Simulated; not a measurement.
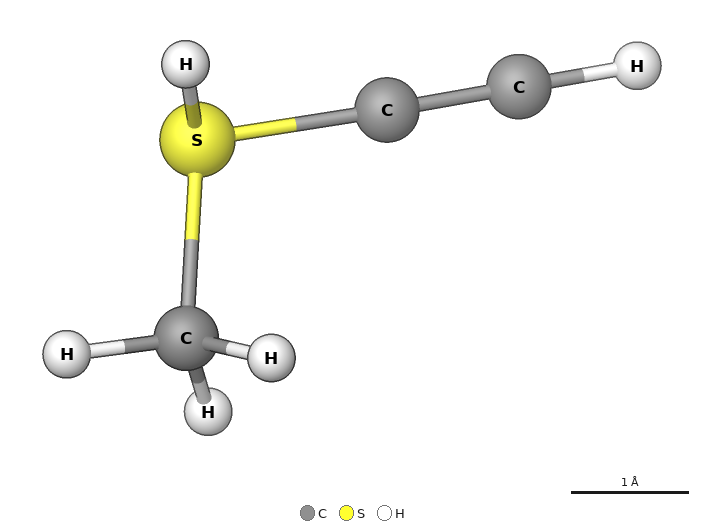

The picture comes from a calculation with the program.

State: charge +1, singlet.

Identify the structure.

Formula C3H5S(+). This geometry has C1 symmetry. Coordination: 2 C linear; 1 S trigonal pyramidal; 1 C tetrahedral.

Timing: the PBE0-D4/def2-TZVP run behind this (9 atoms in its input) took 27 s of wall time on 2 threads of Arm Neoverse V2. The host was shared, so the time is rough. The program was a development build.
